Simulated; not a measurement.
# C chain started as a zigzag: period, moment and channels by functional, part 2 of 3

Wanted: the relaxed geometry and the open channels of the C chain started as a zigzag, by several methods.

DFT PBE, plane waves, PAW; relaxation of a chain's period (the session's first sound run).

So far. Step 2 (The relaxed wire, level PBE, cutoff 420 eV): The cell's length comes to 2.565 Å with no moment. The two atoms stand evenly on a line, so the true period is half of it.

## (3) The perfect wire, level PBE, cutoff 420 eV

This step: DFT PBE, plane waves, PAW; channels and complex bands of a perfect chain.

At the relaxed period the Bloch states of the perfect chain are found at each energy: those that move forward count the open channels, and those that decay describe how a disturbance dies away inside the wire itself. An energy step of 0.035 eV is under the 0.039 eV that the program asks for its thermal average at 300 K.

Contents of input.yaml:

```yaml
crystal:
  lattice:
    - [9.0, 0.0, 0.0]
    - [0.0, 7.5, 0.0]
    - [0.0, 0.0, 2.5651506509]
  atoms:
    - { symbol: C, position: [0.499999787, 0.5, 0.0] }
    - { symbol: C, position: [0.500000213, 0.5, 0.5] }
kpoints:
  mp_grid: { grid: [1, 1, 32] }
  band_path: { path: ["Γ", Z], npoints: 60 }
scf:
  occupations: { method: fermi_dirac, width: 0.05 }
hamiltonian:
  xc: pbe
output:
  transmission:
    e_range: [-2, 2]
    de: 0.035
    kmesh: [1, 1]
    reduced_basis: true
    leads: [[0, 0]]
  dos: { projected: true, e_range: [-6, 4] }
  write_potential: true
  write_density: true
  volumetric_format: npy
  elf: true
```

The run is started by

```bash
dft run input.yaml --threads 4 --pin off --max-ram 8192MiB --backend cpu --events-out ev --progress --plain --runs-dir out
```

Numbers of over 12 decimals in the logs are rounded to 6 here.

The program printed:

```text
Warning: the atoms were moved onto the symmetric positions of the space group found under crystal.symmetry.tolerance 1.0e-5 (fractional; no operation is sought that the atoms, as they stand in a round, miss by more than twice it, and no atom is moved by as much as it), and the run uses the moved positions. Before a round's move an operation carried an atom to 3.83e-6 Å from where it should land, the largest such dist [...]
[...]
Crystal: 2 atoms, lattice volume = 173.148 Å³
Basis set: ecut = 420 eV, 3391 PW (Γ)
Bands: 8, of which v1, the nominal top of the filled ones, is band 4 counted from 1 (3 counted from 0)
Symmetry: 16 space group operations
[...]
k-points: 17 of 32
[...]
SCF iter   1: F=—  HF=-499.915035 eV  |F-HF|=—  |Δ(HF+E_count)|=         —  Δρ=2.86e-3  dr2=5.70e-3  ethr=1.77e-3  ⟨swp⟩=5.0  Hψ=981  notcnv=0
[...]
SCF iter   6: F=-499.917494 eV  HF=-499.917494 eV  |F-HF|=1.41e-11  |Δ(HF+E_count)|=   5.06e-9  Δρ=1.87e-7  dr2=5.34e-11  ethr=1.15e-11  ⟨swp⟩=1.8  Hψ=622  notcnv=0
SCF 1 converged in 6 iterations: F = -499.917494 eV  dr2 = 5.34e-11
[...]
NSCF: frozen V_eff on 61 k-points
transmission: 4 of 24 steps passed
transmission: 8 of 24 steps passed
[...]
transmission: 24 of 24 steps passed
WARN: The output density's exchange-correlation potential varies sharply where the density is thin. Do not read a vacuum level from v_tot or v_xc, or from such a field of the output density. On a cell that repeats whose density bears no net charge and no dipole along the vacuum's axis use v_es (v_loc + v_h of the components); under efield.dipole_correction with no amplitude use v_es + v_field, which holds any externa [...]
SCF converged after 6 iterations
Free energy (F): -499.917494 eV
[...]
Internal energy: -499.908829 eV  (E = F + TS)
E sigma→0 (E₀):  -499.913161 eV
Entropy (-TS):   -0.008665 eV (-4.333 meV/atom)
Fermi energy:    -4.040828 eV
[...]
--- Band table (eV; the first three rows and the last of 17) ---
[...]
--- Transmission ---
  basis      : 595 plane waves across, 4 finite elements along
  points     : 1, standing for a mesh of 1 x 1
  filling    : by the input's occupations and mesh, since the crystals that have channels conduct as metals do. If one of these is a semiconductor, that mesh has misplaced its level
  energies   : 115 from -2.000000 to 1.990000 eV about the Fermi level, 0.035000 eV apart; the leads are filled to 0.000000 eV, and channels, transmission and decay are at -0.005000 eV
  crystal 0  : C2, at the sites [0, 0], period 2.5652 Å: whole cells are its period
    offset         : up to 0.0000 Å between an atom of the period and one for which it stands
    filled         : 0.9 meV over the level at which it is neutral
    channels       : 2.000000e0 a spin
    conductance    : 2.2957e14 S/m² at 300 K; may be off by some 0.0 % by where its bands' edges are placed, 0.0 % from the distance to neutral
```

Wall time 7.6 s (4 threads of Arm Neoverse V2, shared host); peak memory 0.44 GiB.

The column dr2 measures how far the density is from self-consistency, as an energy; F and HF (Harris–Foulkes) agree once it is small.

This step gave:

* channels at the energy nearest the Fermi level, one spin: 2
* conductance of the lead as this run defines it: 2.000 G₀
* band gap: 0 eV

The open channels of the lead, one spin stays at 2 for energy from -2 to 1.99 eV.

The slowest values at each energy, most degenerate partners merged, listed up to 1.5 1/Å. Im kz of the slowest decaying states against energy, zero at the Fermi level:

```csv
energy (eV),decay 1 (Å⁻¹),decay 2 (Å⁻¹),decay 3 (Å⁻¹),decay 4 (Å⁻¹)
-2.000,0.864,1.29,1.46,1.46
-1.510,0.868,1.24,1.41,1.42
-0.985,0.870,1.18,1.36,1.37
-0.495,0.868,1.12,1.31,1.32
-0.005,0.864,1.06,1.26,1.27
0.485,0.857,0.999,1.21,1.22
1.010,0.848,0.925,1.15,1.16
1.500,0.836,0.851,1.10,1.10
```

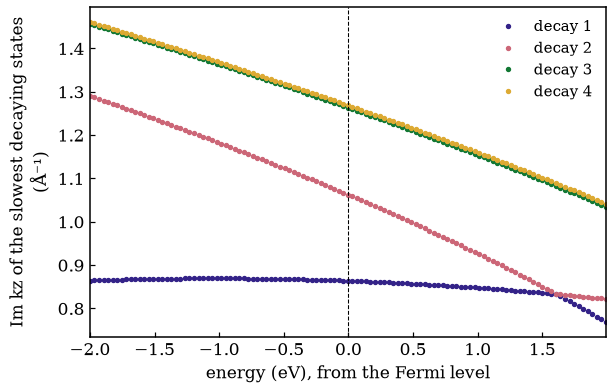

Im kz of the slowest decaying states against energy.

Electronic bands along the path, in eV, zero at the Fermi level:

```csv
point,band 3,band 4,band 5,band 6,band 7,band 8
Γ,-5.32,-5.32,4.16,6.05,6.11,6.88
Z,0.00,0.00,0.00,0.00,9.41,9.41
```

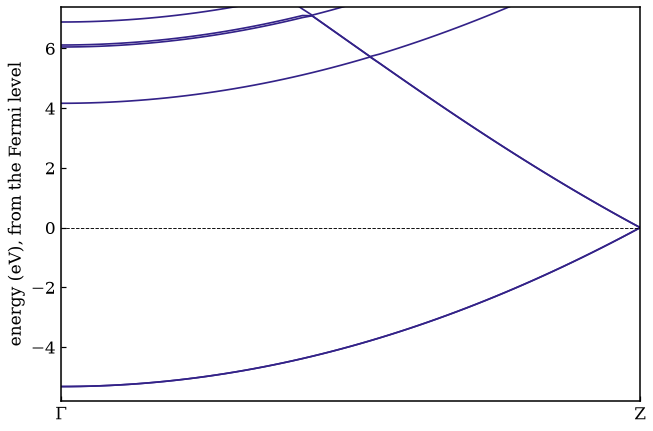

Electronic bands along the path.

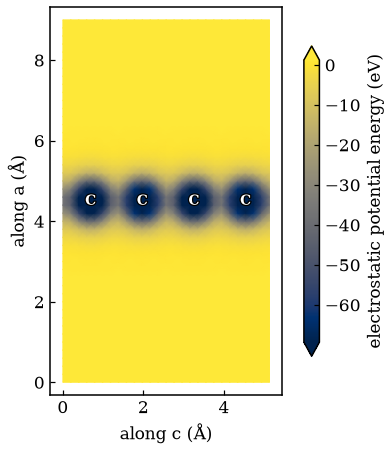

Electrostatic potential energy in the ca plane at fractional y = 0.500, with atoms of C within 0.2 Å of it. With pseudopotentials it is smooth inside the atoms' cores, unlike the true potential. The map starts off the cell's origin, so that atoms lie inside it.

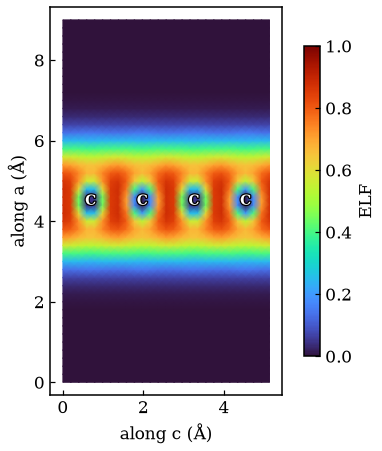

ELF in the ca plane at fractional y = 0.500, with atoms of C within 0.2 Å of it. It is the smooth field of the valence electrons, not physical close to the nuclei. The map starts off the cell's origin, so that atoms lie inside it.

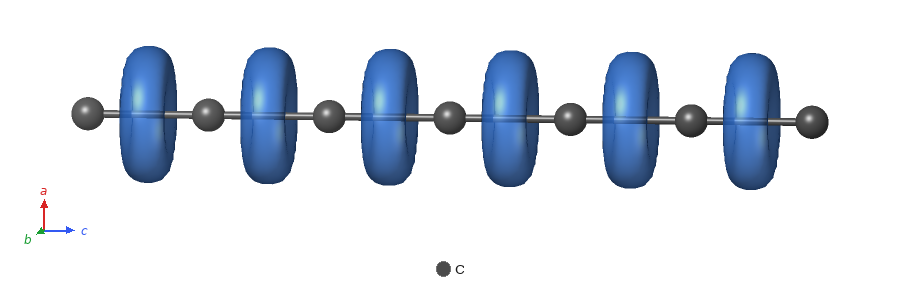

Surface of ELF = 0.8. 1×1×3 cells are drawn.

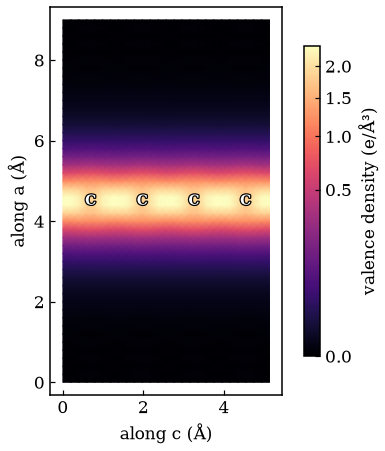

Valence density in the ca plane at fractional y = 0.500, with atoms of C within 0.2 Å of it. It is the smooth field of the valence electrons, not physical close to the nuclei. The map starts off the cell's origin, so that atoms lie inside it. The colour scale is stretched toward low values.

By hand: the program gives 2.2957 × 10^14 S/m² over the cell's cross-section of 67.50 Å² = 6.750 × 10^-19 m², so one cell conducts 1.550 × 10^-4 S. Divided by G0 = 2e²/h = 7.748 × 10^-5 S this is 2.00 G0, a resistance of 6.45 kΩ.

At the computed energy nearest the Fermi level there are 2 channels a spin, and the thermal average gives 2.00 G₀.

## (4) Relaxing the period

This step: DFT PBEsol, plane waves, PAW; relaxation of a chain's period.

The relaxation is repeated under another functional. PBEsol weakens PBE's gradient terms and usually lands between LDA and PBE.

Contents of input.yaml:

```yaml
crystal:
  lattice:
    - [9.0, 0.0, 0.0]
    - [0.0, 7.5, 0.0]
    - [0.0, 0.0, 2.5499526482]
  atoms:
    - { symbol: C, position: [0.462337948, 0.5, 0.0], spin: 0.3 }
    - { symbol: C, position: [0.537662052, 0.5, 0.5], spin: 0.3 }
magnetization:
  spin_polarized: true
kpoints:
  mp_grid: { grid: [1, 1, 32] }
scf:
  occupations: { method: fermi_dirac, width: 0.05 }
hamiltonian:
  xc: pbesol
relax:
  cell: { fix: [a, b, alpha, beta, gamma] }
  max_steps: 60
```

The program printed:

```text
[...]
Crystal: 2 atoms, lattice volume = 172.122 Å³
Basis set: ecut = 420 eV, 3375 PW (Γ), exchange–correlation on 128×108×36 points (8 copies of the dense FFT grid, shifted against one another)
Bands: 9, of which v1, the nominal top of the filled ones, is band 4 counted from 1 (3 counted from 0)
Symmetry: 8 space group operations
[...]
0.000000       0.018946       0.000000
        0.000000       0.000000      -0.047135
  P = ⅓ Tr σ = -0.0093 GPa (-0.093 kbar)
--- Relaxed structure (6 steps of the walk, 6 accepted, 1 SCFs on fresh bases) ---
[...]
cell:  # Å, volume = 172.9956 Å³
    - [9.0, 0.0, 0.0]
    - [0.0, 7.5, 0.0]
    - [0.0, 0.0, 2.562897]
  atoms:
    - { symbol: C, position: [0.500001, 0.5, 0.0] }
    - { symbol: C, position: [0.499999, 0.5, 0.5] }
[key lines of the parts left out:]
SCF converged after 4 iterations
Magnetization: -0.0000 μB (4.0000 up, 4.0000 down)
Free energy (F): -491.173060 eV
Fermi energy:    -4.075118 eV
```

Run time: 7.8 s. Hardware: 4 threads; peak memory 0.39 GiB.

The steps of the relaxation:

```csv
step,energy less that of the first step (eV),largest force component (eV/Å),pressure (GPa),volume (Å³)
1,0.0000,6.7579,-3.44,172.12
2,-0.8696,4.5066,-2.49,172.65
3,-1.4608,0.4002,3.60,164.22
4,-1.8099,0.6009,-0.05,172.69
5,-1.8436,0.0022,0.03,172.88
6,-1.8436,0.0001,-0.02,173.00
7*,-1.8438,0.0001,-0.01,173.00
```

Relaxation steps marked * repeat the geometry before them on a plane-wave basis chosen anew for their cell, so energy and pressure can jump there.

Forces are held to the 8 operations that the run works with; a distortion that breaks them can't arise in this run.

```csv
cell as run,before,after,change
c (Å),2.550,2.563,+0.5 %
```

The atoms that moved most (Å, along periodic axes as changes of fractional coordinates times the final cell, across vacuum about the mean position):

```csv
atom,dx,dy,dz,length
C1,0.339,0.000,0.000,0.339
C2,-0.339,0.000,0.000,0.339
```

The relaxed structure:

```cif
data_structure
_symmetry_space_group_name_H-M 'P 1'
_symmetry_Int_Tables_number 1
_cell_length_a 9.0000
_cell_length_b 7.5000
_cell_length_c 2.5629
_cell_angle_alpha 90.000
_cell_angle_beta 90.000
_cell_angle_gamma 90.000
_cell_volume 173.00
loop_
_atom_site_label
_atom_site_type_symbol
_atom_site_fract_x
_atom_site_fract_y
_atom_site_fract_z
_atom_site_occupancy
C1 C 0.50000 0.50000 0.00000 1
C2 C 0.50000 0.50000 0.50000 1
```

The cell's length comes to 2.563 Å, -0.1 % against the first run, with no moment. The two atoms stand evenly on a line, so the true period is half of it.

## (5) Bands of the perfect wire, level PBEsol, cutoff 420 eV

This step: DFT PBEsol, plane waves, PAW; channels and complex bands of a perfect chain.

The channels are counted again under PBEsol, at the period that it gave.

Contents of input.yaml:

```yaml
crystal:
  lattice:
    - [9.0, 0.0, 0.0]
    - [0.0, 7.5, 0.0]
    - [0.0, 0.0, 2.5628974869]
  atoms:
    - { symbol: C, position: [0.500000787, 0.5, 0.0] }
    - { symbol: C, position: [0.499999213, 0.5, 0.5] }
kpoints:
  mp_grid: { grid: [1, 1, 32] }
  band_path: { path: ["Γ", Z], npoints: 60 }
scf:
  occupations: { method: fermi_dirac, width: 0.05 }
hamiltonian:
  xc: pbesol
output:
  transmission:
    e_range: [-2, 2]
    de: 0.035
    kmesh: [1, 1]
    reduced_basis: true
    leads: [[0, 0]]
  dos: { projected: true, e_range: [-6, 4] }
```

The program printed:

```text
[...]
Crystal: 2 atoms, lattice volume = 172.996 Å³
Basis set: ecut = 420 eV, 3383 PW (Γ)
Bands: 8, of which v1, the nominal top of the filled ones, is band 4 counted from 1 (3 counted from 0)
Symmetry: 16 space group operations
[...]
k-points: 17 of 32
[...]
Fermi energy:    -4.075104 eV
[...]
--- Band table (eV; the first three rows and the last of 17) ---
[...]
--- Transmission ---
  basis      : 595 plane waves across, 4 finite elements along
  points     : 1, standing for a mesh of 1 x 1
[...]
crystal 0  : C2, at the sites [0, 0], period 2.5629 Å: whole cells are its period
[...]
filled         : 0.9 meV over the level at which it is neutral
    channels       : 2.000000e0 a spin
[...]
[key lines of the parts left out:]
SCF converged after 6 iterations
Free energy (F): -491.173047 eV
```

Wall time 7.5 s (4 threads); peak memory 0.43 GiB; 25 s of CPU time.

The open channels of the lead, one spin stays at 2 for energy from -2 to 1.99 eV.

At the computed energy nearest the Fermi level there are 2 channels a spin, and the thermal average gives 2.00 G₀.

## (6) Relaxation of atoms and period

This step: DFT LDA, plane waves, PAW; relaxation of a chain's period.

The relaxation is repeated under another functional. LDA has no gradient terms and tends to overbind, so it marks the short end of the likely bond lengths.

Contents of input.yaml:

```yaml
crystal:
  lattice:
    - [9.0, 0.0, 0.0]
    - [0.0, 7.5, 0.0]
    - [0.0, 0.0, 2.5499526482]
  atoms:
    - { symbol: C, position: [0.462337948, 0.5, 0.0], spin: 0.3 }
    - { symbol: C, position: [0.537662052, 0.5, 0.5], spin: 0.3 }
magnetization:
  spin_polarized: true
kpoints:
  mp_grid: { grid: [1, 1, 32] }
scf:
  occupations: { method: fermi_dirac, width: 0.05 }
hamiltonian:
  xc: lda
relax:
  cell: { fix: [a, b, alpha, beta, gamma] }
  max_steps: 60
```

The program printed:

```text
[...]
Crystal: 2 atoms, lattice volume = 172.122 Å³
Basis set: ecut = 420 eV, 3375 PW (Γ)
Bands: 9, of which v1, the nominal top of the filled ones, is band 4 counted from 1 (3 counted from 0)
Symmetry: 8 space group operations
[...]
k-points: 17 of 32
[...]
Starting moments: Σ|m| = 0.6 μB on 2 of 2 sites
[...]
0.000000       0.018709       0.000000
        0.000000       0.000000       0.006902
  P = ⅓ Tr σ = 0.0087 GPa (0.087 kbar)
--- Relaxed structure (6 steps of the walk, 6 accepted, 1 SCFs on fresh bases) ---
[...]
cell:  # Å, volume = 172.1575 Å³
    - [9.0, 0.0, 0.0]
    - [0.0, 7.5, 0.0]
    - [0.0, 0.0, 2.550481]
  atoms:
    - { symbol: C, position: [0.500000, 0.5, 0.0] }
    - { symbol: C, position: [0.500000, 0.5, 0.500000] }
[key lines of the parts left out:]
SCF converged after 3 iterations
Magnetization: -0.0000 μB (4.0000 up, 4.0000 down)
Free energy (F): -483.552450 eV
Fermi energy:    -4.247825 eV
```

The job ended after 6.4 s (4 threads; peak memory 0.37 GiB).

Step by step:

```csv
step,energy less that of the first step (eV),largest force component (eV/Å),pressure (GPa),volume (Å³)
1,0.0000,7.1632,-3.80,172.12
2,-0.9798,4.7993,-2.66,172.10
3,-1.6459,0.4361,3.68,163.69
4,-1.9965,0.5245,-0.11,172.17
5,-2.0193,0.0038,0.01,172.11
6,-2.0193,0.0000,-0.01,172.16
7*,-2.0193,0.0000,0.01,172.16
```

Relaxation steps marked * repeat the geometry before them on a plane-wave basis chosen anew for their cell, so energy and pressure can jump there.

The run keeps the 8 symmetry operations that it works with, so distortions that break them were not tested.

```csv
cell as run,before,after,change
c (Å),2.550,2.550,+0.0 %
```

The atoms that moved most (Å, along periodic axes as changes of fractional coordinates times the final cell, across vacuum about the mean position):

```csv
atom,dx,dy,dz,length
C1,0.339,0.000,0.000,0.339
C2,-0.339,0.000,0.000,0.339
```

The relaxed structure:

```xyz
2
Lattice="9.0000 0.0000 0.0000 0.0000 7.5000 0.0000 0.0000 0.0000 2.5505" Properties=species:S:1:pos:R:3
C     4.5000    3.7500    0.0000
C     4.5000    3.7500    1.2752
```

The cell's length comes to 2.550 Å, -0.6 % against the first run, with no moment. The two atoms stand evenly on a line, so the true period is half of it.

## (7) The wire at its relaxed period, level LDA, cutoff 420 eV

This step: DFT LDA, plane waves, PAW; channels and complex bands of a perfect chain.

The channels are counted again under LDA, at the period that it gave.

Contents of input.yaml:

```yaml
crystal:
  lattice:
    - [9.0, 0.0, 0.0]
    - [0.0, 7.5, 0.0]
    - [0.0, 0.0, 2.5504813094]
  atoms:
    - { symbol: C, position: [0.499999703, 0.5, 0.0] }
    - { symbol: C, position: [0.500000297, 0.5, 0.5] }
kpoints:
  mp_grid: { grid: [1, 1, 32] }
  band_path: { path: ["Γ", Z], npoints: 60 }
scf:
  occupations: { method: fermi_dirac, width: 0.05 }
hamiltonian:
  xc: lda
output:
  transmission:
    e_range: [-2, 2]
    de: 0.035
    kmesh: [1, 1]
    reduced_basis: true
    leads: [[0, 0]]
  dos: { projected: true, e_range: [-6, 4] }
```

The program printed:

```text
[...]
Crystal: 2 atoms, lattice volume = 172.157 Å³
Basis set: ecut = 420 eV, 3375 PW (Γ)
Bands: 8, of which v1, the nominal top of the filled ones, is band 4 counted from 1 (3 counted from 0)
Symmetry: 16 space group operations
[...]
k-points: 17 of 32
[...]
Fermi energy:    -4.247810 eV
[...]
--- Band table (eV; the first three rows and the last of 17) ---
[...]
--- Transmission ---
  basis      : 595 plane waves across, 4 finite elements along
  points     : 1, standing for a mesh of 1 x 1
[...]
crystal 0  : C2, at the sites [0, 0], period 2.5505 Å: whole cells are its period
[...]
filled         : 1.1 meV over the level at which it is neutral
    channels       : 2.000000e0 a spin
[...]
[key lines of the parts left out:]
SCF converged after 6 iterations
Free energy (F): -483.552450 eV
```

The job ended after 6.9 s (4 threads; peak memory 0.43 GiB).

At the computed energy nearest the Fermi level there are 2 channels a spin, and the thermal average gives 2.00 G₀.

## (8) Relaxing the period, cutoff 500 eV

This step: DFT r2SCAN, plane waves, PAW; relaxation of a chain's period.

The relaxation is repeated under another functional. r2SCAN also reads the kinetic-energy density; it often gives larger moments and wider gaps than PBE, at a higher cost. Against the first PBE run of this kind, the cutoff is 500 eV against 420.

Contents of input.yaml:

```yaml
crystal:
  lattice:
    - [9.0, 0.0, 0.0]
    - [0.0, 7.5, 0.0]
    - [0.0, 0.0, 2.5499526482]
  atoms:
    - { symbol: C, position: [0.462337948, 0.5, 0.0], spin: 0.3 }
    - { symbol: C, position: [0.537662052, 0.5, 0.5], spin: 0.3 }
magnetization:
  spin_polarized: true
kpoints:
  mp_grid: { grid: [1, 1, 32] }
scf:
  occupations: { method: fermi_dirac, width: 0.05 }
hamiltonian:
  xc: r2scan
relax:
  cell: { fix: [a, b, alpha, beta, gamma] }
  max_steps: 60
```

The program printed:

```text
[...]
Crystal: 2 atoms, lattice volume = 172.122 Å³
Basis set: ecut = 500 eV, 4411 PW (Γ), exchange–correlation on 288×240×80 points (64 copies of the dense FFT grid, shifted against one another)
Bands: 9, of which v1, the nominal top of the filled ones, is band 4 counted from 1 (3 counted from 0)
Symmetry: 8 space group operations
[...]
0.000000       0.014407       0.000000
        0.000000       0.000000       0.033266
  P = ⅓ Tr σ = 0.0163 GPa (0.163 kbar)
--- Relaxed structure (6 steps of the walk, 6 accepted, 1 SCFs on fresh bases) ---
[...]
cell:  # Å, volume = 172.0725 Å³
    - [9.0, 0.0, 0.0]
    - [0.0, 7.5, 0.0]
    - [0.0, 0.0, 2.549223]
  atoms:
    - { symbol: C, position: [0.500001, 0.5, 0.0] }
    - { symbol: C, position: [0.499999, 0.5, 0.5] }
[key lines of the parts left out:]
SCF converged after 3 iterations
Magnetization: -0.0000 μB (4.0000 up, 4.0000 down)
Free energy (F): -501.195412 eV
Fermi energy:    -4.069556 eV
```

Run time: 29 s. Hardware: 4 threads; peak memory 0.79 GiB; 1.8 min of CPU time.

The steps of the relaxation:

```csv
step,energy less that of the first step (eV),largest force component (eV/Å),pressure (GPa),volume (Å³)
1,0.0000,6.9083,-3.56,172.12
2,-0.9073,4.5236,-2.63,172.50
3,-1.5432,0.5438,3.29,164.06
4,-1.8624,0.6090,-0.33,172.50
5,-1.8964,0.0047,0.11,171.87
6,-1.8966,0.0001,0.01,172.07
7*,-1.8966,0.0001,0.02,172.07
```

Relaxation steps marked * repeat the geometry before them on a plane-wave basis chosen anew for their cell, so energy and pressure can jump there.

Forces are held to the 8 operations that the run works with; a distortion that breaks them can't arise in this run.

```csv
cell as run,before,after,change
c (Å),2.550,2.549,-0.0 %
```

The atoms that moved most (Å, along periodic axes as changes of fractional coordinates times the final cell, across vacuum about the mean position):

```csv
atom,dx,dy,dz,length
C1,0.339,0.000,0.000,0.339
C2,-0.339,0.000,0.000,0.339
```

The relaxed structure:

```
C
1.0
     9.00000    0.00000    0.00000
     0.00000    7.50000    0.00000
     0.00000    0.00000    2.54922
C
2
Cartesian
  4.5000 3.7500 0.0000
  4.5000 3.7500 1.2746
```

The cell's length comes to 2.549 Å, -0.6 % against the first run, with no moment. The two atoms stand evenly on a line, so the true period is half of it.

(Continued in part 3 of 3.)

[Logs are printed without paths, hosts, clocks, repeated set-up lines and the standing remarks that a program may print on its own settings, such as how far it seeks lower states.]

[Hosts, paths, dates, database ids (printed as entryN), source tags and the programs' standing remarks are cut or masked in the printed files.]
